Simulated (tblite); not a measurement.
C₄H₁₄Si₃: geometry relaxation (part 1 of 2)

The run: geometry relaxation of C₄H₁₄Si₃. Method and program: GFN2-xTB geometry optimisation, gas phase (tblite 0.8.0).

It belongs to a series of runs on one base structure; here: ring closed by a new Si-Si bond.

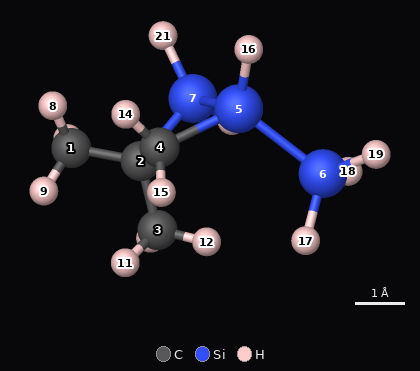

The structure as given in the input (ball-and-stick view, seen at a tilt; atoms are numbered from 1 in the order of the input). Bond lengths as drawn: C–C 1.50 to 1.52 Å, C–H 1.09 to 1.12 Å, C–Si 1.84 to 1.85 Å, H–Si 1.46 to 1.48 Å and Si–Si 2.22 to 2.23 Å.

## Input
```
{"job": {"kind": "relax", "xc": "GFN2-xTB", "basis": "xTB"}, "charge": 0, "multiplicity": 1}
C     -2.419800     0.405700     0.328100
C     -0.978300     0.014300     0.176700
C     -0.857000    -1.475700    -0.048300
C     -0.092200     0.400800     1.345700
Si     1.440600     1.000600     0.513200
Si     2.937500    -0.544000    -0.037200
Si    -0.131000     1.105900    -1.060300
H     -2.528400     1.378200     0.859800
H     -2.915100    -0.385600     0.911900
H     -2.850900     0.496100    -0.682600
H     -1.330600    -2.017100     0.810400
H      0.179400    -1.802300    -0.096700
H     -1.378300    -1.743600    -0.982300
H     -0.531200     1.213600     1.961300
H      0.085300    -0.467900     2.012900
H      1.979800     2.275500     0.983700
H      2.603100    -1.855200     0.535500
H      2.956800    -0.697400    -1.489600
H      4.309800    -0.175400     0.374200
H      0.208400     0.445500    -2.314000
H     -0.696800     2.444900    -1.220700
```

The first line tells a small driver script what to run in tblite; the rest is the geometry in Å.

Hardware: 1 CPU thread, shared host.

Launched with:
```bash
OMP_NUM_THREADS=1 python <driver script> task.json out
```

## What the program printed
```
step      E/eV     max force
  0    -566.35830    2.750
  1    -566.60119    0.963
  2    -566.69580    0.723
  3    -566.78656    0.561
  4    -566.84098    0.459
  5    -566.86886    0.375
  6    -566.89084    0.384
  7    -566.91344    0.376
  8    -566.93729    0.406
  9    -566.96210    0.357
 10    -566.98214    0.353
 11    -566.99593    0.289
 12    -567.00645    0.214
 13    -567.01442    0.197
 14    -567.02029    0.160
 15    -567.02593    0.188
 16    -567.03216    0.245
 17    -567.03882    0.251
 18    -567.04484    0.160
 19    -567.04930    0.144
 20    -567.05263    0.138
 21    -567.05615    0.172
 22    -567.06053    0.175
 23    -567.06544    0.236
 24    -567.06999    0.235
 25    -567.07354    0.150
 26    -567.07637    0.122
 27    -567.07936    0.143
 28    -567.08273    0.158
 29    -567.08586    0.163
 30    -567.08873    0.142
 31    -567.09199    0.132
 32    -567.09585    0.175
 33    -567.09944    0.161
 34    -567.10184    0.095
 35    -567.10310    0.068
 36    -567.10409    0.096
 37    -567.10543    0.121
 38    -567.10690    0.099
 39    -567.10813    0.063
 40    -567.10902    0.055
 41    -567.10984    0.086
 42    -567.11070    0.091
 43    -567.11152    0.063
 44    -567.11231    0.065
 45    -567.11316    0.071
 46    -567.11418    0.099
 47    -567.11527    0.086
 48    -567.11614    0.061
 49    -567.11669    0.045
 50    -567.11714    0.056
 51    -567.11761    0.051
 52    -567.11810    0.055
 53    -567.11857    0.060
 54    -567.11905    0.059
 55    -567.11953    0.059
 56    -567.11993    0.043
 57    -567.12023    0.041
 58    -567.12050    0.034
 59    -567.12080    0.048
 60    -567.12117    0.045
 61    -567.12155    0.051
 62    -567.12185    0.038
 63    -567.12207    0.036
 64    -567.12226    0.037
 65    -567.12246    0.036
 66    -567.12264    0.034
 67    -567.12276    0.024
 68    -567.12285    0.021
 69    -567.12293    0.022
 70    -567.12305    0.029
 71    -567.12317    0.028
 72    -567.12328    0.026
 73    -567.12336    0.017
 74    -567.12342    0.016
 75    -567.12349    0.024
 76    -567.12361    0.034
 77    -567.12375    0.039
 78    -567.12385    0.027
 79    -567.12392    0.018
 80    -567.12398    0.018
 81    -567.12404    0.024
 82    -567.12413    0.030
 83    -567.12420    0.021
 84    -567.12426    0.014
 85    -567.12430    0.016
 86    -567.12435    0.020
 87    -567.12439    0.018
 88    -567.12443    0.012
 89    -567.12446    0.011
 90    -567.12449    0.017
 91    -567.12454    0.022
 92    -567.12458    0.018
 93    -567.12461    0.010
 94    -567.12463    0.010
 95    -567.12464    0.015
 96    -567.12467    0.018
 97    -567.12469    0.013
 98    -567.12470    0.007
```

## Trajectory as extended XYZ (Å, eV, eV/Å), 23 of the 99 frames kept, from step=0 to step=98
```
21
Properties=species:S:1:pos:R:3:forces:R:3 step=0 energy=-566.35830
C    -2.4198    0.4057    0.3281   -0.6890   0.0930   0.3970
C    -0.9783    0.0143    0.1767   -0.1510  -0.0780   0.2670
C    -0.8570   -1.4757   -0.0483   -0.6400  -0.5160   0.0570
C    -0.0922    0.4008    1.3457   -0.6520  -0.6610   2.5890
Si    1.4406    1.0006    0.5132    1.4430   1.4510   0.0260
Si    2.9375   -0.5440   -0.0372    1.3010  -0.8540   0.0590
Si   -0.1310    1.1059   -1.0603    0.3940   1.1060  -2.3910
H    -2.5284    1.3782    0.8598    0.0010  -0.6730  -0.4430
H    -2.9151   -0.3856    0.9119   -0.3340   0.4760  -0.2120
H    -2.8509    0.4961   -0.6826   -0.2460  -0.1140   0.6120
H    -1.3306   -2.0171    0.8104    0.2600   0.2820  -0.7040
H     0.1794   -1.8023   -0.0967   -0.0310   0.0360  -0.1710
H    -1.3783   -1.7436   -0.9823    0.2330  -0.1430   0.4110
H    -0.5312    1.2136    1.9613    0.0360  -0.5380  -0.1800
H     0.0853   -0.4679    2.0129   -0.3360   0.4580   0.0890
H     1.9798    2.2755    0.9837    0.0490   0.0800   0.2960
H     2.6031   -1.8552    0.5355    0.1590  -0.0110  -0.0330
H     2.9568   -0.6974   -1.4896    0.0470  -0.0860  -0.0840
H     4.3098   -0.1754    0.3742   -0.2360  -0.1800  -0.0790
H     0.2084    0.4455   -2.3140   -0.2790   0.0330  -0.3060
H    -0.6968    2.4449   -1.2207   -0.3290  -0.1590  -0.2020
21
Properties=species:S:1:pos:R:3:forces:R:3 step=4 energy=-566.84098
C    -2.4357    0.3956    0.3434    0.1600  -0.0030   0.0020
C    -0.9635    0.0355    0.1880    0.0800  -0.0040  -0.1460
C    -0.8671   -1.4723   -0.0536    0.1140   0.1840  -0.0930
C    -0.0864    0.3867    1.4231    0.1700   0.1240  -0.3680
Si    1.4925    1.0560    0.5044   -0.0350  -0.1700   0.1560
Si    3.0073   -0.5928   -0.0359   -0.3000   0.2610   0.0160
Si   -0.0822    1.1590   -1.1574   -0.0370  -0.2270   0.3970
H    -2.5386    1.3503    0.8382   -0.0880   0.2420   0.1360
H    -2.9715   -0.3573    0.9115   -0.1220  -0.0430   0.1480
H    -2.8921    0.4829   -0.6367   -0.1740  -0.0910  -0.0910
H    -1.3269   -2.0135    0.7722   -0.0550  -0.0050   0.0580
H     0.1670   -1.7965   -0.1162    0.1240   0.0140  -0.0940
H    -1.3729   -1.7670   -0.9670   -0.0760   0.0230  -0.1290
H    -0.5533    1.1914    1.9883   -0.0110  -0.0930   0.1670
H     0.0582   -0.4744    2.0765   -0.0780   0.1570   0.0920
H     2.0042    2.3225    1.0360    0.0720   0.0280   0.2050
H     2.6234   -1.8733    0.5383    0.1520  -0.1890   0.0470
H     2.9677   -0.7113   -1.4969    0.1280  -0.1190   0.0170
H     4.3310   -0.1924    0.3761    0.4100  -0.1060   0.0600
H     0.1810    0.4344   -2.3918   -0.2110   0.0960  -0.2680
H    -0.7508    2.4535   -1.2590   -0.2210  -0.0810  -0.3130
21
Properties=species:S:1:pos:R:3:forces:R:3 step=9 energy=-566.96210
C    -2.4431    0.4050    0.3562   -0.0400  -0.0350   0.0200
C    -0.9648    0.0428    0.1794   -0.0980   0.0450   0.1090
C    -0.8543   -1.4603   -0.0786   -0.0800   0.0580   0.0240
C    -0.0801    0.4007    1.4095   -0.2000  -0.0430   0.1860
Si    1.5065    1.0666    0.5447   -0.0690   0.0340  -0.2160
Si    3.0222   -0.5751   -0.0118    0.2930  -0.2010   0.0360
Si   -0.0819    1.1420   -1.1496    0.0070   0.1540  -0.2390
H    -2.5576    1.3744    0.8461    0.0460  -0.0890  -0.1310
H    -2.9909   -0.3357    0.9444    0.1530   0.0370   0.0990
H    -2.9362    0.4522   -0.6175    0.0620   0.0350   0.0780
H    -1.3208   -1.9960    0.7527    0.0930  -0.0560  -0.0400
H     0.1857   -1.7839   -0.1540   -0.1160   0.0780  -0.0470
H    -1.3797   -1.7539   -0.9877    0.0610   0.0870  -0.0080
H    -0.5562    1.1636    2.0216   -0.0860   0.2800  -0.0980
H     0.0360   -0.4308    2.1004    0.1110  -0.2730  -0.0580
H     2.0284    2.3268    1.1150   -0.0170  -0.1260   0.0900
H     2.6887   -1.9026    0.5413    0.1200   0.1650  -0.0160
H     3.0109   -0.7497   -1.4795    0.0450   0.0240   0.1870
H     4.4053   -0.2493    0.3775   -0.1430  -0.1050  -0.0460
H     0.0967    0.4824   -2.4604   -0.1110   0.1000   0.1560
H    -0.8239    2.3979   -1.3679   -0.0320  -0.1690  -0.0840
21
Properties=species:S:1:pos:R:3:forces:R:3 step=13 energy=-567.01442
C    -2.4503    0.4063    0.3662    0.0270   0.0050   0.0290
C    -0.9762    0.0549    0.1860    0.0480   0.0140   0.0010
C    -0.8584   -1.4429   -0.0893    0.0020   0.0210  -0.0030
C    -0.0999    0.4057    1.4228    0.1220   0.0290  -0.0610
Si    1.4987    1.0647    0.5348    0.0120  -0.0990   0.0140
Si    3.0573   -0.5805    0.0093   -0.0930   0.0870   0.0360
Si   -0.0897    1.1477   -1.1595   -0.0920   0.0160   0.0450
H    -2.5604    1.3826    0.8315    0.0040   0.0680  -0.0230
H    -2.9716   -0.3232    0.9855    0.0330  -0.0180   0.0760
H    -2.9501    0.4393   -0.6007   -0.0200  -0.0450   0.0040
H    -1.3028   -1.9989    0.7384    0.0020  -0.0590  -0.0320
H     0.1798   -1.7600   -0.1827    0.0170   0.0830  -0.0220
H    -1.3765   -1.7266   -1.0037   -0.0440   0.0640  -0.0040
H    -0.5692    1.1925    2.0191    0.0190  -0.0410  -0.0690
H     0.0410   -0.4452    2.0939   -0.0560   0.0360  -0.0570
H     2.0353    2.2959    1.1699   -0.0450  -0.1600  -0.0240
H     2.7440   -1.9001    0.5476   -0.0100  -0.0940   0.1340
H     3.0444   -0.7666   -1.4434    0.0260   0.0260  -0.0790
H     4.4370   -0.2956    0.3753    0.1320   0.0520   0.0720
H     0.0333    0.5201   -2.4758    0.0360  -0.1380  -0.0490
H    -0.8745    2.3469   -1.4434   -0.1190   0.1560   0.0120
21
Properties=species:S:1:pos:R:3:forces:R:3 step=18 energy=-567.04484
C    -2.4502    0.4109    0.3848   -0.0130   0.0060   0.0000
C    -0.9800    0.0663    0.1879   -0.0550   0.0080  -0.0960
C    -0.8601   -1.4267   -0.1006    0.0180   0.0280  -0.0780
C    -0.0919    0.4091    1.4102   -0.1030  -0.0560  -0.0690
Si    1.4951    1.0341    0.5160   -0.0020  -0.0100  -0.1600
Si    3.0806   -0.5861    0.0309    0.0840  -0.1160  -0.0520
Si   -0.1281    1.1666   -1.1739    0.0190   0.0040  -0.0060
H    -2.5605    1.4054    0.8123   -0.0180   0.0020   0.0270
H    -2.9424   -0.3118    1.0365   -0.0270   0.0730   0.0530
H    -2.9616    0.4096   -0.5778   -0.0520  -0.0790   0.0540
H    -1.2877   -2.0172    0.7140    0.0210   0.0630  -0.0280
H     0.1835   -1.7168   -0.2113    0.0120  -0.0210  -0.0580
H    -1.3901   -1.6851   -1.0144   -0.0110  -0.0310  -0.0470
H    -0.5638    1.2002    1.9933    0.0680   0.0330   0.0530
H     0.0267   -0.4451    2.0746   -0.0080  -0.0180   0.0820
H     2.0270    2.2247    1.1983    0.0590   0.0780   0.0330
H     2.7779   -1.9096    0.5951    0.0180   0.0740   0.0130
H     3.0747   -0.7640   -1.4322    0.0310  -0.0090   0.0880
H     4.4745   -0.3055    0.3961   -0.0930   0.0420   0.0250
H     0.0075    0.4973   -2.4810    0.0040  -0.0090   0.0970
H    -0.9402    2.3607   -1.4772    0.0490  -0.0610   0.0670
21
Properties=species:S:1:pos:R:3:forces:R:3 step=22 energy=-567.06053
C    -2.4571    0.4151    0.3964   -0.0470  -0.0270   0.0150
C    -0.9923    0.0736    0.1736    0.0220   0.0020   0.1030
C    -0.8590   -1.4149   -0.1266   -0.0400  -0.0030  -0.0290
C    -0.0979    0.4022    1.3924    0.1130   0.0420   0.0830
Si    1.4970    1.0193    0.4841    0.0110   0.0390   0.1410
Si    3.1024   -0.6036    0.0365   -0.0990   0.1290   0.0660
Si   -0.1446    1.1760   -1.1808    0.0480  -0.0270   0.0440
H    -2.5652    1.4184    0.8067   -0.0050  -0.0180  -0.0530
H    -2.9340   -0.2879    1.0790   -0.0030   0.0090   0.0730
H    -2.9868    0.3736   -0.5535   -0.1000   0.0000   0.0140
H    -1.2742   -2.0092    0.6912    0.0150   0.0310  -0.0270
H     0.1879   -1.6973   -0.2437   -0.0550   0.0080  -0.0820
H    -1.4004   -1.6726   -1.0338    0.0220  -0.0490  -0.0630
H    -0.5413    1.2048    1.9870    0.0280   0.0210  -0.0690
H     0.0125   -0.4419    2.0772   -0.0070  -0.0110  -0.0840
H     2.0338    2.1965    1.2138   -0.0100  -0.0590  -0.1050
H     2.7990   -1.9064    0.6280   -0.0010  -0.0510   0.0190
H     3.1008   -0.7693   -1.4172    0.0540  -0.0890  -0.0870
H     4.4802   -0.2974    0.4166    0.0160   0.0520   0.0390
H    -0.0039    0.4790   -2.4663    0.0060  -0.0080  -0.0210
H    -0.9657    2.3587   -1.4789    0.0320   0.0090   0.0220
21
Properties=species:S:1:pos:R:3:forces:R:3 step=27 energy=-567.07936
C    -2.4741    0.4122    0.4185    0.0520   0.0070   0.0180
C    -1.0063    0.0830    0.1726   -0.0110  -0.0070  -0.0950
C    -0.8668   -1.3982   -0.1669    0.0130   0.0020   0.0200
C    -0.0906    0.3992    1.3828   -0.0930  -0.0280  -0.0660
Si    1.4991    1.0032    0.4764   -0.0170  -0.0760  -0.0680
Si    3.1128   -0.6045    0.0529    0.0130  -0.0480  -0.0520
Si   -0.1536    1.1807   -1.1794   -0.0010  -0.0110   0.0320
H    -2.5759    1.4326    0.7813   -0.0260   0.0450  -0.0090
H    -2.9217   -0.2546    1.1559    0.0310  -0.0210   0.0300
H    -3.0439    0.3252   -0.5074    0.0250  -0.0330   0.0530
H    -1.2564   -1.9984    0.6548   -0.0300  -0.1030  -0.0040
H     0.1788   -1.6689   -0.3130    0.0110   0.0140  -0.0100
H    -1.4089   -1.6639   -1.0736   -0.0470   0.0750   0.0380
H    -0.5074    1.2225    1.9636   -0.0650   0.0040   0.0400
H    -0.0024   -0.4472    2.0620    0.0240  -0.0360   0.0470
H     2.0463    2.1582    1.2055    0.0480   0.1350   0.0020
H     2.8278   -1.9051    0.6700    0.0030   0.0230  -0.0320
H     3.1526   -0.8052   -1.4050    0.0260  -0.0540   0.0850
H     4.4804   -0.2689    0.4541   -0.0190   0.0460   0.0190
H    -0.0162    0.4570   -2.4506    0.0070   0.0360  -0.0380
H    -0.9826    2.3580   -1.4729    0.0570   0.0310  -0.0090
21
Properties=species:S:1:pos:R:3:forces:R:3 step=31 energy=-567.09199
C    -2.4801    0.4113    0.4424   -0.0330   0.0070  -0.0220
C    -1.0189    0.0842    0.1626    0.0170  -0.0020   0.0990
C    -0.8743   -1.3928   -0.1894   -0.0400  -0.0110  -0.0260
C    -0.1009    0.3912    1.3712    0.0880   0.0260   0.0700
Si    1.5007    0.9849    0.4733   -0.0080   0.1190  -0.0570
Si    3.1241   -0.6126    0.0581    0.0030   0.0320   0.0720
Si   -0.1561    1.1817   -1.1802    0.0090   0.0020  -0.0230
H    -2.5906    1.4491    0.7555    0.0310  -0.0360   0.0500
H    -2.8996   -0.2333    1.2179    0.0820   0.0500   0.0200
H    -3.0821    0.2802   -0.4549    0.0060  -0.0600  -0.0590
H    -1.2517   -2.0194    0.6220    0.0520   0.0030  -0.0420
H     0.1715   -1.6458   -0.3685   -0.0290  -0.0260   0.0590
H    -1.4299   -1.6386   -1.0918   -0.0740   0.0160  -0.0170
H    -0.5020    1.2263    1.9509   -0.0730  -0.0880   0.0120
H    -0.0092   -0.4548    2.0551   -0.0400   0.0350  -0.0100
H     2.0647    2.1645    1.1815   -0.0660  -0.0730  -0.0870
H     2.8457   -1.9015    0.6897   -0.0030  -0.0670   0.0260
H     3.2003   -0.8560   -1.3831    0.0170  -0.0290  -0.0520
H     4.4683   -0.2277    0.4883    0.0180   0.0220   0.0100
H    -0.0193    0.4539   -2.4524   -0.0150   0.0730  -0.0060
H    -0.9695    2.3723   -1.4664    0.0580   0.0050  -0.0180
21
Properties=species:S:1:pos:R:3:forces:R:3 step=36 energy=-567.10409
C    -2.4833    0.4099    0.4583    0.0420  -0.0180   0.0080
C    -1.0234    0.0853    0.1662    0.0070   0.0040  -0.0560
C    -0.8878   -1.3875   -0.2104    0.0110   0.0130  -0.0070
C    -0.0981    0.3897    1.3703   -0.0290  -0.0070  -0.0330
Si    1.4976    0.9853    0.4557   -0.0180  -0.0880  -0.0330
Si    3.1337   -0.6175    0.0731   -0.0300  -0.0030  -0.0030
Si   -0.1607    1.1820   -1.1838   -0.0070  -0.0010   0.0230
H    -2.5964    1.4550    0.7436    0.0050  -0.0100  -0.0120
H    -2.8620   -0.2075    1.2739   -0.0110  -0.0020   0.0100
H    -3.1039    0.2303   -0.4200    0.0410  -0.0090   0.0310
H    -1.2410   -2.0409    0.5889   -0.0350   0.0480   0.0310
H     0.1567   -1.6342   -0.4022   -0.0160  -0.0360  -0.0380
H    -1.4649   -1.6095   -1.1066    0.0070  -0.0140   0.0000
H    -0.5204    1.2120    1.9500    0.0130   0.0140   0.0430
H    -0.0176   -0.4580    2.0508    0.0430  -0.0210   0.0110
H     2.0649    2.1633    1.1431   -0.0190   0.0450  -0.0050
H     2.8621   -1.9094    0.7097    0.0150   0.0100   0.0330
H     3.2437   -0.9036   -1.3643   -0.0010   0.0320   0.0430
H     4.4622   -0.1906    0.5178   -0.0030  -0.0150   0.0030
H    -0.0273    0.4736   -2.4628   -0.0160   0.0170  -0.0450
H    -0.9432    2.3890   -1.4696    0.0010   0.0420  -0.0040
21
Properties=species:S:1:pos:R:3:forces:R:3 step=40 energy=-567.10902
C    -2.4792    0.4036    0.4748   -0.0270   0.0270   0.0010
C    -1.0257    0.0880    0.1597   -0.0050  -0.0080   0.0160
C    -0.8961   -1.3803   -0.2316    0.0010  -0.0310   0.0080
C    -0.0997    0.3860    1.3645    0.0240  -0.0250   0.0060
Si    1.4929    0.9670    0.4410    0.0070   0.0540  -0.0080
Si    3.1390   -0.6251    0.0884    0.0040   0.0050   0.0330
Si   -0.1702    1.1869   -1.1907    0.0330   0.0230  -0.0160
H    -2.5982    1.4547    0.7282   -0.0020   0.0530  -0.0040
H    -2.8385   -0.1853    1.3196    0.0170  -0.0430  -0.0010
H    -3.1129    0.1894   -0.3831   -0.0340  -0.0140  -0.0270
H    -1.2418   -2.0321    0.5715   -0.0300   0.0000   0.0210
H     0.1415   -1.6353   -0.4446    0.0260  -0.0150  -0.0040
H    -1.4849   -1.5965   -1.1216   -0.0200  -0.0010   0.0130
H    -0.5182    1.2048    1.9553    0.0370  -0.0120  -0.0350
H    -0.0133   -0.4628    2.0444    0.0130  -0.0340  -0.0290
H     2.0547    2.1599    1.1127   -0.0200   0.0110  -0.0140
H     2.8817   -1.9100    0.7415    0.0010  -0.0150   0.0370
H     3.2764   -0.9246   -1.3401   -0.0120   0.0120  -0.0200
H     4.4549   -0.1716    0.5411    0.0170  -0.0110   0.0150
H    -0.0409    0.4887   -2.4782   -0.0360   0.0250  -0.0060
H    -0.9306    2.4115   -1.4713    0.0040  -0.0010   0.0160
21
Properties=species:S:1:pos:R:3:forces:R:3 step=45 energy=-567.11316
C    -2.4758    0.4041    0.4735    0.0080  -0.0280  -0.0190
C    -1.0201    0.0860    0.1568   -0.0100   0.0000  -0.0360
C    -0.8999   -1.3866   -0.2285   -0.0200   0.0210  -0.0040
C    -0.0902    0.3773    1.3615   -0.0010   0.0050  -0.0530
Si    1.4937    0.9749    0.4358    0.0330  -0.0530  -0.0330
Si    3.1363   -0.6273    0.1010    0.0050   0.0250  -0.0080
Si   -0.1651    1.1918   -1.1964   -0.0210  -0.0280   0.0460
H    -2.5954    1.4581    0.7254   -0.0080  -0.0630  -0.0080
H    -2.8281   -0.1950    1.3170    0.0110   0.0540  -0.0330
H    -3.1102    0.1823   -0.3853    0.0150   0.0340   0.0390
H    -1.2583   -2.0223    0.5829    0.0290  -0.0240  -0.0150
H     0.1351   -1.6562   -0.4462   -0.0460   0.0140   0.0420
H    -1.4963   -1.6017   -1.1139   -0.0090  -0.0050   0.0030
H    -0.5087    1.1912    1.9566    0.0140  -0.0020   0.0090
H     0.0029   -0.4778    2.0329    0.0080  -0.0100  -0.0310
H     2.0359    2.1804    1.0902    0.0220   0.0570   0.0280
H     2.8824   -1.9116    0.7606   -0.0030   0.0170   0.0050
H     3.2695   -0.9156   -1.3330   -0.0140  -0.0090   0.0310
H     4.4547   -0.1756    0.5479    0.0200  -0.0080   0.0210
H    -0.0578    0.5138   -2.4950   -0.0220  -0.0040  -0.0100
H    -0.9135    2.4267   -1.4622   -0.0120   0.0040   0.0260
```

The GFN2-xTB geometry optimisation behind this (21 atoms in its input) needed 1.6 s on one thread of Arm Neoverse N1, with a peak memory of 0.18 GiB. The machine was shared, so the time is rough.
